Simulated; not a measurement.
# B (hcp type): how the settings move a single-point run

Aim: see which settings change the result for B (hcp type), by how much, and at what cost.

Program: an electronic-structure code. Level of theory: reference: DFT, LDA, all-electron LAPW, scalar-relativistic. These are calculated values, not measurements.

**1. Starting point**

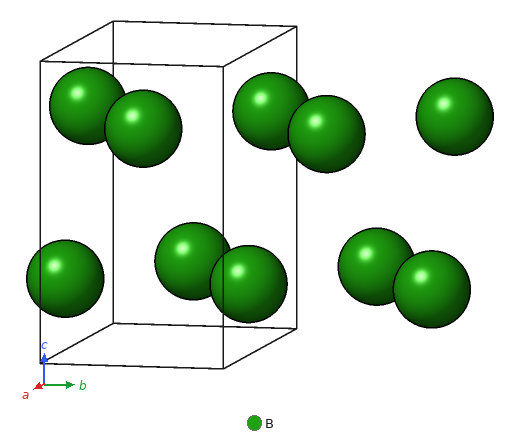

The starting structure, seen slightly off an axis (boron green). 1×2×1 cells are drawn. The cell drawn here is the conventional one.

Cell or atoms stand a little off a more symmetric structure (P6_3/mmc at a tolerance of 0.3 Å), so results at this geometry aren't those of that ideal crystal.

Structure file:

```cif
data_structure
_symmetry_space_group_name_H-M 'C2/m'
_symmetry_Int_Tables_number 12
_cell_length_a 3.6380
_cell_length_b 2.1004
_cell_length_c 3.4026
_cell_angle_alpha 90.000
_cell_angle_beta 90.000
_cell_angle_gamma 90.000
_cell_volume 26.00
loop_
_atom_site_label
_atom_site_type_symbol
_atom_site_symmetry_multiplicity
_atom_site_Wyckoff_symbol
_atom_site_fract_x
_atom_site_fract_y
_atom_site_fract_z
_atom_site_occupancy
B1 B 4 i 0.15667 0.50000 0.23500 1
```

**2. Baseline**

The input, input.yaml:

```yaml
crystal:
  lattice:
    - [2.1003865828, 0.0, 0.0]
    - [-1.0501932914, 1.8189881384, 0.0]
    - [0.0, 0.0, 3.4026262641]
  atoms:
    - { symbol: B, position: [0.3133333333, 0.6566666667, 0.235] }
    - { symbol: B, position: [0.6866666667, 0.3433333333, 0.765] }
kpoints:
  mp_grid: { grid: [16, 16, 9] }
scf:
  occupations: { method: fermi_dirac, width: 0.05 }
hamiltonian:
  xc: lda
  pseudopotentials: { kind: all_electron, lapw: { basis_error: 0.001 } }
output:
  forces: true
  stress: true
  eigenvalues: true
  populations: true
```

Started as:

```console
> dft run input.yaml --threads 1 --pin off --max-ram 2048MiB --backend cpu --events-out ev --progress --plain --runs-dir out
```

Excerpt of the output:

```text
[...]
Basis set: ecut = 267.7920110694494 eV, 135 PW (Γ), exchange–correlation at level 2
[...]
k-points: 617 of 2304
[...]
SCF iter   1: F=—  HF=-1336.964055 eV  |F-HF|=—  |Δ(HF+E_count)|=         —  Δρ=1.94e-2  dr2=6.13e-2  ethr=6.12e-4  ⟨swp⟩=2.3  Hψ=46592  notcnv=0
preconditioner: auto → none  [metal: Δε(μ)=0.011 eV  Ē_g=13.732 eV  σ=0.050 eV  W_gap=0.06  n_scr=2 (ndim 8)  ℏωp=25.2 eV  f_vac=0.000  D(μ)=0.53/eV (n_scr^D=2)  sad-step TF]
SCF iter   2: F=—  HF=-1336.943628 eV  |F-HF|=—  |Δ(HF+E_count)|=   2.04e-2  Δρ=1.16e-2  dr2=2.27e-2  ethr=6.12e-4  ⟨swp⟩=2.0  Hψ=15490  notcnv=0
[...]
SCF iter   5: F=—  HF=-1336.935013 eV  |F-HF|=—  |Δ(HF+E_count)|=   1.58e-5  Δρ=9.76e-5  dr2=1.94e-6  ethr=5.28e-7  ⟨swp⟩=2.2  Hψ=13250  notcnv=0
SCF iter   6: F=-1336.935013 eV  HF=-1336.935013 eV  |F-HF|=1.26e-8  |Δ(HF+E_count)|=   4.97e-7  Δρ=1.07e-5  dr2=2.08e-8  ethr=1.94e-8  ⟨swp⟩=2.6  Hψ=13708  notcnv=0
[...]
SCF converged after 6 iterations
Free energy (F): -1336.935013 eV
[...]
E sigma→0 (E₀):  -1336.932801 eV
[...]
Fermi energy:    13.019001 eV
[...]
  P = ⅓ Tr σ = -24.0814 GPa (-240.814 kbar)
[...]
```

It took 28 s on 1 thread of Arm Neoverse V1, shared host; peak memory 0.42 GiB.

**3. Changing settings: lower_state_search light, xc_grid 1**

input.yaml, as its differences from that of step 2:

```diff
@@ -12,2 +12,3 @@
   occupations: { method: fermi_dirac, width: 0.05 }
+  lower_state_search: light
 hamiltonian:
@@ -20 +21,3 @@
   populations: true
+basis:
+  xc_grid: 1
```

Started as:

```console
> dft run input.yaml --threads 1 --pin off --max-ram 2048MiB --backend cpu --events-out ev --progress --plain --runs-dir out
```

Output:

```text
B: projections on atomic orbitals take those of the free atom 1s2 2s2 2p1, of charge +0.00 (hamiltonian.pseudopotentials.projection_atoms)
LAPW: plane waves up to 8.384 Å⁻¹, error target 1.0e-3 eV per atom; small_component_spin mean_spin; B in spheres of 0.982 Å, 5 of its electrons in bands, Dirac shells []
Engine: dft
Pseudopotentials: kind: all_electron
Pseudopotential: B, LAPW, valence charge 5, Koelling and Harmon's equation, gaussian nucleus
Functional definition: SPW92
  exchange = slater_x
  correlation = pw_c
Crystal: 2 atoms, lattice volume = 13.000 Å³
Basis set: ecut = 267.7920110694494 eV, 135 PW (Γ), exchange–correlation at level 1
Bands: 9, of which v1, the nominal top of the filled ones, is band 5 counted from 1 (4 counted from 0)
Symmetry: 4 space group operations
Space group: C2/m (ITA 12), of the structure as read, at distance tolerance 2.4e-5 Å
k-points: 617 of 2304
Non-local potential: B, projectors of the file, none
Initial density: superposition of atomic densities (chi_scale 0.1, normalization cell)
Initial wavefunctions: plane waves of lowest kinetic energy (no species holds an atomic orbital)
Functional: x = slater, c = lda
iter 1 solved again at ethr=6.12e-4 eV; its pass at ethr=1.00e-1 eV (dr2=6.12e-2 eV) is discarded
SCF iter   1: F=—  HF=-1336.964055 eV  |F-HF|=—  |Δ(HF+E_count)|=         —  Δρ=1.94e-2  dr2=6.13e-2  ethr=6.12e-4  ⟨swp⟩=2.3  Hψ=46592  notcnv=0
preconditioner: auto → none  [metal: Δε(μ)=0.011 eV  Ē_g=13.732 eV  σ=0.050 eV  W_gap=0.06  n_scr=2 (ndim 8)  ℏωp=25.2 eV  f_vac=0.000  D(μ)=0.53/eV (n_scr^D=2)  sad-step TF]
SCF iter   2: F=—  HF=-1336.943628 eV  |F-HF|=—  |Δ(HF+E_count)|=   2.04e-2  Δρ=1.16e-2  dr2=2.27e-2  ethr=6.12e-4  ⟨swp⟩=2.0  Hψ=15490  notcnv=0
iter 3 solved again at ethr=7.83e-6 eV; its pass at ethr=2.27e-4 eV (dr2=7.83e-4 eV) is discarded
SCF iter   3: F=—  HF=-1336.935325 eV  |F-HF|=—  |Δ(HF+E_count)|=   8.30e-3  Δρ=1.70e-3  dr2=7.85e-4  ethr=7.83e-6  ⟨swp⟩=2.0  Hψ=28006  notcnv=0
SCF iter   4: F=—  HF=-1336.935029 eV  |F-HF|=—  |Δ(HF+E_count)|=   2.95e-4  Δρ=4.70e-4  dr2=5.28e-5  ethr=7.83e-6  ⟨swp⟩=3.0  Hψ=14726  notcnv=0
SCF iter   5: F=—  HF=-1336.935013 eV  |F-HF|=—  |Δ(HF+E_count)|=   1.58e-5  Δρ=9.76e-5  dr2=1.94e-6  ethr=5.28e-7  ⟨swp⟩=2.2  Hψ=13250  notcnv=0
SCF iter   6: F=-1336.935013 eV  HF=-1336.935013 eV  |F-HF|=1.26e-8  |Δ(HF+E_count)|=   4.97e-7  Δρ=1.07e-5  dr2=2.08e-8  ethr=1.94e-8  ⟨swp⟩=2.6  Hψ=13708  notcnv=0
SCF 1 converged in 6 iterations: F = -1336.935013 eV  dr2 = 2.08e-8
SCF converged after 6 iterations
Free energy (F): -1336.935013 eV
Harris-Foulkes:  -1336.935013 eV  (|F-HF|=1.26e-8)
Internal energy: -1336.930588 eV  (E = F + TS)
E sigma→0 (E₀):  -1336.932801 eV
Entropy (-TS):   -0.004425 eV (-2.212 meV/atom)
Fermi energy:    13.019001 eV
--- Per-component energies (eV) ---
  E_band       = -608.479559
  E_kinetic    = 1320.847086
  E_xc         = -207.013815
  E_electrostatic = -2450.763860  (all electrons and nuclei)
  E_smearing   = -0.004425  (= −TS)
  E_closure    = 0.000000  (closes the sum)
  E_atoms      = -1325.228080  (free atoms, spherical and without spin; not in F)
  Σ components = -1336.935013   (vs F -1336.935013, Δ=0.00e0)
  Basis errors (estimates in eV, not in F): energy 2.5e-4 per atom: plane waves 2.4e-4 (1.3e-4 summed), levels above the bands 1.8e-65, relativity 7.9e-10, radial functions 7.0e-6, core shells 0.0e0; eigenvalues (radial functions only) 1.1e-5; not estimated: angular momenta, meshes, grids; target (lapw.basis_error) 1.0e-3; muffin-tin radii B 0.982 Å
--- Forces (eV/Å), atoms counted from 1 ---
  atom   1  B     -0.04192219    -0.02420379     0.01299362
  atom   2  B      0.04192219     0.02420379    -0.01299362
  max |Σ_I F_I| component: 1.73e-18 eV/Å
--- Stress (GPa, compression-positive) ---
      -32.642856      -3.594350       0.983469
       -3.594350     -28.492457       0.567806
        0.983469       0.567806     -11.108838
  P = ⅓ Tr σ = -24.0814 GPa (-240.814 kbar)
--- Band table (eV; the first three rows and the last of 617) ---
  k-point 0: bands = ["-160.5018", "-160.4980", "-4.8772", "4.0408", "7.7642", "24.1712", "24.6670", "26.7368", "27.3858"]
  k-point 1: bands = ["-160.5018", "-160.4981", "-4.7519", "3.0447", "9.0015", "24.2531", "24.7328", "26.6954", "27.2554"]
  k-point 2: bands = ["-160.5015", "-160.4983", "-4.3783", "1.3913", "11.3688", "24.4809", "24.9203", "25.6400", "26.5689"]
  k-point 616: bands = ["-160.4980", "-160.4978", "4.7199", "4.9829", "9.6719", "9.7058", "20.0661", "21.7257", "22.0720"]
--- Löwdin populations: 2 sites ---
  site symbol       q [e]
     0      B      4.9798
     1      B      4.9798
  spilling = 0.004035 (of n_electrons = 10.000000)
```

Run time: 27 s. Hardware: 1 thread of Arm Neoverse V1, shared host; peak memory 0.41 GiB.

The changed input (search for lower states and numerical grids) leaves the energy the same to the digits printed.

**4. Side by side**

| run | ending | energy change | pressure (GPa) | gap (eV) | force (eV/Å) | cycles | time |
| --- | --- | --- | --- | --- | --- | --- | --- |
| reference | converged | 0 | -24.1 | 0.00 | 0.05 | 6 | 28 s |
| 1: lower_state_search light, xc_grid 1 | converged | 0.0 meV/atom | -24.1 | 0.00 | 0.05 | 6 | 27 s |

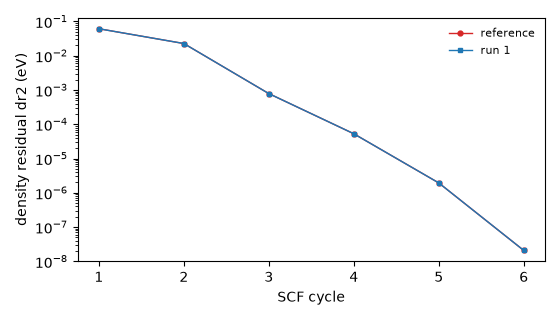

Residual by cycle in the longest SCF loop of each run; runs are numbered as in the table.

What this shows: The changed input (search for lower states and numerical grids) leaves the energy the same to the digits printed. The structure is not at rest: the sound run finds -24 GPa, so these are no properties of the relaxed crystal. 
